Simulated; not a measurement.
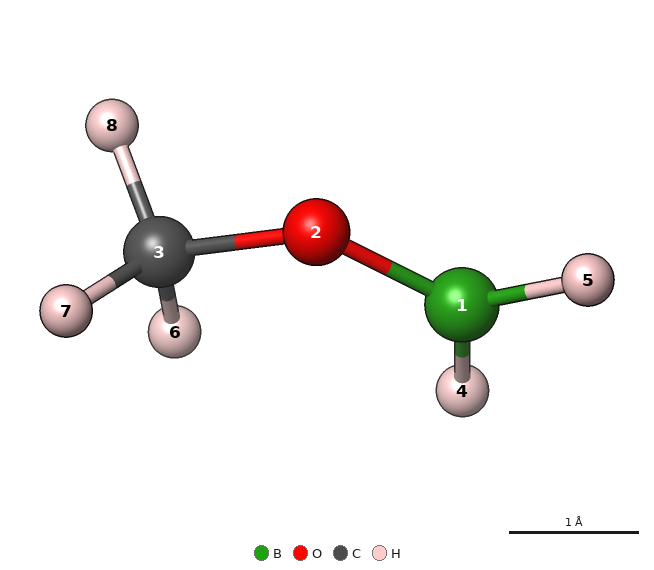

The computed structure is the end point of a PBE0-D4/def2-TZVP optimisation.

What are the angles O2–B1–H4, O2–B1–H5, H4–B1–H5, B1–O2–C3, O2–C3–H6, O2–C3–H7, H6–C3–H7, H7–C3–H8?

| angle | degrees |
| --- | --- |
| O2–B1–H4 | 120.2 |
| O2–B1–H5 | 116.9 |
| H4–B1–H5 | 122.9 |
| B1–O2–C3 | 122.3 |
| O2–C3–H6 | 111.3 |
| O2–C3–H7 | 108.9 |
| H6–C3–H7 | 109.6 |
| H7–C3–H8 | 108.7 |

The PBE0-D4/def2-TZVP relaxation behind this (8 atoms in its input) needed 8 s of wall time on 4 threads of Arm Neoverse V1. The host was shared, and the program was a development build.
